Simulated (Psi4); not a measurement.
# Geometry relaxation of GeH2ClO (part 1 of 2)

The run: geometry relaxation of GeH2ClO, multiplicity 2, SMILES [O][GeH2][Cl]. Method and program: PBE0/def2-TZVP, UKS, dispersion D4 (Psi4 1.11).

The geometry comes from this level: PBE0-D4/def2-TZVP.

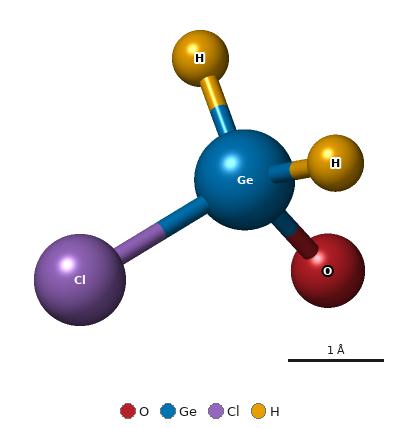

Figure 1. The structure as given in the input (ball-and-stick view, seen at a tilt). Sticks mark near contacts. Bond lengths as drawn: Cl–Ge 2.14 Å, Ge–H 1.53 Å and Ge–O 1.78 Å.

### Input file (clgeh2o.in)
```
memory 1.6 GB

molecule {
  0 2
  O     -0.51476140    -1.11833992     3.07174982
  Ge     0.23375912    -0.15344576    -0.06519555
  Cl    -2.54565006     2.43793567    -1.47190768
  H      0.15306782    -2.53941397    -1.69886379
  H      2.76769288     1.23399116     0.08579357
  units bohr
}

set basis def2-TZVP
set reference uks
set geom_maxiter 60

e_tot = optimize('pbe0-d4')
```

Run on 1 thread of Intel Xeon @ 2.50GHz (Skylake/Cascade Lake), 160 GiB of memory available, shared host.

Launched with:
```bash
psi4 -n 1 clgeh2o.in clgeh2o.out
```

### Output
```
Psi4 1.11 release

gradient() will perform analytic gradient computation.

   => Loading Basis Set <=

    Name: DEF2-TZVP
    Role: ORBITAL
    Keyword: BASIS

   => PBE0-D4(BJ,EEQ)ATM: Empirical Dispersion <=

        a1 =       0.400856
        a2 =       5.029288
       alp =      16.000000
        s6 =       1.000000
        s8 =       1.200655
        s9 =       1.000000
        ga =       3.000000
        gc =       2.000000
        wf =       6.000000

         ---------------------------------------------------------
                                   SCF
                              UKS Reference
                        1 Threads,   1525 MiB Core
         ---------------------------------------------------------

  ==> Geometry <==

    Molecular point group: c1
    Full point group: C1

    Geometry (in Bohr), charge = 0, multiplicity = 2:

       Center              X                  Y                   Z               Mass
    ------------   -----------------  -----------------  -----------------  -----------------
         O            0.092238600938    -1.549429566305     3.140965973780    15.994914619570
         GE           0.840759120938    -0.584535406305     0.004020603780    73.921177761000
         CL          -1.938650059062     2.006846023695    -1.402691526220    34.968852682000
         H            0.760067820938    -2.970503616305    -1.629647636220     1.007825032230
         H            3.374692880938     0.802901513695     0.155009723780     1.007825032230

  Running in c1 symmetry.

  Rotational constants: A =      0.47524  B =      0.11472  C =      0.09601 [cm^-1]
  Rotational constants: A =  14247.46904  B =   3439.12161  C =   2878.42386 [MHz]
  Nuclear repulsion =  264.047620417348696

  Charge       = 0
  Multiplicity = 2
  Electrons    = 59
  Nalpha       = 30
  Nbeta        = 29

  ==> Algorithm <==

  SCF Algorithm Type is DF.
  DIIS enabled.
  MOM disabled.
  Fractional occupation disabled.
  Guess Type is SAD.
  Energy threshold   = 1.00e-08
  Density threshold  = 1.00e-08
  Integral threshold = 1.00e-12

  ==> Primary Basis <==

  Basis Set: DEF2-TZVP
    Blend: DEF2-TZVP
    Number of shells: 48
    Number of basis functions: 128
    Number of Cartesian functions: 145
    Spherical Harmonics?: true
    Max angular momentum: 3

  ==> DFT Potential <==

   => LibXC <=

    Version 7.1.2

   => Composite Functional: PBE0-D4BJEEQATM <=

    PBE0-d4bjeeqatm Hyb-GGA Exchange-Correlation Functional

    Deriv               =              1
    GGA                 =           TRUE
    Meta                =          FALSE

    Exchange Hybrid     =           TRUE
    MP2 Hybrid          =          FALSE

   => Exchange Functionals <=

    0.7500   Perdew, Burke & Ernzerhof

   => Exact (HF) Exchange <=

    0.2500               HF

   => Correlation Functionals <=

    1.0000   Perdew, Burke & Ernzerhof

   => LibXC Density Thresholds  <==

    XC_HYB_GGA_XC_PBEH:  1.00E-15

   => Molecular Quadrature <=

    Radial Scheme          =       TREUTLER
    Pruning Scheme         =           NONE
    Nuclear Scheme         =       TREUTLER

    Blocking Scheme        =         OCTREE
    BS radius alpha        =              1
    Pruning alpha          =              1
    Radial Points          =             75
    Spherical Points       =            302
    Total Points           =         107577
    Total Blocks           =            863
    Max Points             =            256
    Max Functions          =            124
    Weights Tolerance      =       1.00E-15

   => Loading Basis Set <=

    Name: (DEF2-TZVP AUX)
    Role: JKFIT
    Keyword: DF_BASIS_SCF

  ==> Integral Setup <==

  DFHelper Memory: AOs need 0.066 GiB; user supplied 0.822 GiB.
  SCF_SUBTYPE=INCORE selected. In-core MEM_DF algorithm will be used.
  Using in-core AOs.

  ==> MemDFJK: Density-Fitted J/K Matrices <==

    J tasked:                   Yes
    K tasked:                   Yes
    wK tasked:                   No
    Memory [MiB]:               841
    Algorithm:                 Core
    Schwarz Cutoff:           1E-12
    Mask sparsity (%):       3.1372
    Fitting Condition:        1E-10

   => Auxiliary Basis Set <=

  Basis Set: (DEF2-TZVP AUX)
    Blend: DEF2-UNIVERSAL-JKFIT
    Number of shells: 135
    Number of basis functions: 507
    Number of Cartesian functions: 659
    Spherical Harmonics?: true
    Max angular momentum: 5

  Cached 100.0% of DFT collocation blocks in 0.295 [GiB].

  Minimum eigenvalue in the overlap matrix is 5.0640010875E-03.
  Reciprocal condition number of the overlap matrix is 1.0858688786E-03.
    Using symmetric orthogonalization.

  ==> Pre-Iterations <==

  SCF Guess: Superposition of Atomic Densities via on-the-fly atomic UHF (no occupation information).

   -------------------------
    Irrep   Nso     Nmo
   -------------------------
     A        128     128
   -------------------------
    Total     128     128
   -------------------------

  ==> Iterations <==

                           Total Energy        Delta E     RMS |[F,P]|

   @DF-UKS iter SAD: -2609.67566994023264   -2.60968e+03   0.00000e+00
   @DF-UKS iter   1: -2611.20940275585372   -1.53373e+00   2.45627e-02 DIIS/ADIIS
   @DF-UKS iter   2: -2599.38132048011721    1.18281e+01   5.94160e-02 DIIS/ADIIS
   @DF-UKS iter   3: -2612.70070413960320   -1.33194e+01   1.15982e-02 DIIS/ADIIS
   @DF-UKS iter   4: -2610.53172649799444    2.16898e+00   1.64236e-02 DIIS/ADIIS
   @DF-UKS iter   5: -2613.07151464842991   -2.53979e+00   3.40033e-03 DIIS/ADIIS
   @DF-UKS iter   6: -2613.13977981702510   -6.82652e-02   1.46783e-03 DIIS/ADIIS
   @DF-UKS iter   7: -2613.15660846777973   -1.68287e-02   5.72794e-04 DIIS/ADIIS
   @DF-UKS iter   8: -2613.15980748567699   -3.19902e-03   1.59455e-04 DIIS/ADIIS
   @DF-UKS iter   9: -2613.15999030289095   -1.82817e-04   4.63828e-05 DIIS
   @DF-UKS iter  10: -2613.16000881932132   -1.85164e-05   1.08614e-05 DIIS
   @DF-UKS iter  11: -2613.16001002684015   -1.20752e-06   4.84918e-06 DIIS
   @DF-UKS iter  12: -2613.16001037181150   -3.44971e-07   9.81960e-07 DIIS
   @DF-UKS iter  13: -2613.16001039573575   -2.39243e-08   3.44013e-07 DIIS
   @DF-UKS iter  14: -2613.16001039745379   -1.71804e-09   1.27378e-07 DIIS
   @DF-UKS iter  15: -2613.16001039765752   -2.03727e-10   2.80341e-08 DIIS
   @DF-UKS iter  16: -2613.16001039766797   -1.04592e-11   7.83964e-09 DIIS
  Energy and wave function converged.

  ==> Post-Iterations <==

   Electrons on quadrature grid:
      Nalpha   =   30.0000017206 ; deviation = 1.721e-06
      Nbeta    =   29.0000018894 ; deviation = 1.889e-06
      Ntotal   =   59.0000036101 ; deviation = 3.610e-06

   @Spin Contamination Metric:   4.207940975E-03
   @S^2 Expected:                7.500000000E-01
   @S^2 Observed:                7.542079410E-01
   @S   Expected:                5.000000000E-01
   @S   Observed:                5.000000000E-01

    Orbital Energies [Eh]
    ---------------------

    Alpha Occupied:

       1A   -399.154697     2A   -101.703056     3A    -49.970221
       4A    -44.451389     5A    -44.450933     6A    -44.450425
       7A    -19.277250     8A     -9.529847     9A     -7.261985
      10A     -7.256586    11A     -7.256298    12A     -6.341035
      13A     -4.497252    14A     -4.495938    15A     -4.493972
      16A     -1.298453    17A     -1.294248    18A     -1.291914
      19A     -1.290032    20A     -1.289876    21A     -1.017541
      22A     -0.846538    23A     -0.583526    24A     -0.465357
      25A     -0.421012    26A     -0.420600    27A     -0.395106
      28A     -0.358048    29A     -0.343779    30A     -0.336576

    Alpha Virtual:

      31A     -0.009277    32A      0.005277    33A      0.026532
      34A      0.071871    35A      0.162085    36A      0.185344
      37A      0.193097    38A      0.202377    39A      0.214442
      40A      0.249183    41A      0.289003    42A      0.326270
      43A      0.362695    44A      0.368198    45A      0.378965
      46A      0.412712    47A      0.422854    48A      0.433860
      49A      0.465656    50A      0.506164    51A      0.522924
      52A      0.526534    53A      0.546203    54A      0.591503
      55A      0.598290    56A      0.636289    57A      0.785759
      58A      0.847422    59A      0.889001    60A      0.913661
      61A      0.948990    62A      0.967357    63A      0.987068
      64A      1.039598    65A      1.065956    66A      1.109273
      67A      1.172733    68A      1.212844    69A      1.228150
      70A      1.318642    71A      1.479513    72A      1.516159
      73A      1.691232    74A      1.761210    75A      1.788320
      76A      1.807112    77A      1.832149    78A      1.852355
      79A      1.861231    80A      1.923500    81A      1.935656
      82A      1.960762    83A      1.963927    84A      1.973964
      85A      2.090262    86A      2.096923    87A      2.134060
      88A      2.161768    89A      2.230901    90A      2.232846
      91A      2.239798    92A      2.267042    93A      2.290036
      94A      2.363324    95A      2.388059    96A      2.448154
      97A      2.506848    98A      2.562383    99A      2.653004
     100A      2.733992   101A      2.759913   102A      2.765105
     103A      2.828906   104A      2.900480   105A      2.923186
     106A      2.941431   107A      3.302361   108A      4.293446
     109A      4.575359   110A      4.764478   111A      5.073535
     112A      5.074796   113A      5.108995   114A      5.111995
     115A      5.187102   116A      5.209061   117A      5.241829
     118A      5.730497   119A      6.185370   120A      6.188919
     121A      6.437754   122A      6.500721   123A      6.857429
     124A     10.763266   125A     10.763442   126A     11.035263
     127A     24.961551   128A     43.450386

    Beta Occupied:

       1A   -399.154823     2A   -101.703132     3A    -49.970071
       4A    -44.451397     5A    -44.450821     6A    -44.450285
       7A    -19.251599     8A     -9.529918     9A     -7.262139
      10A     -7.256676    11A     -7.256372    12A     -6.340971
      13A     -4.497303    14A     -4.495857    15A     -4.493764
      16A     -1.297599    17A     -1.294337    18A     -1.291492
      19A     -1.290140    20A     -1.289230    21A     -0.941829
      22A     -0.845788    23A     -0.576438    24A     -0.416660
      25A     -0.416264    26A     -0.400951    27A     -0.343998
      28A     -0.337508    29A     -0.333434

    Beta Virtual:
```

Cost: the Psi4 run behind this (5 atoms in its input) took 21 s (wall time) on one thread of Intel Xeon Platinum 8259CL (Skylake/Cascade Lake). The machine was shared with other jobs, which can slow a run.
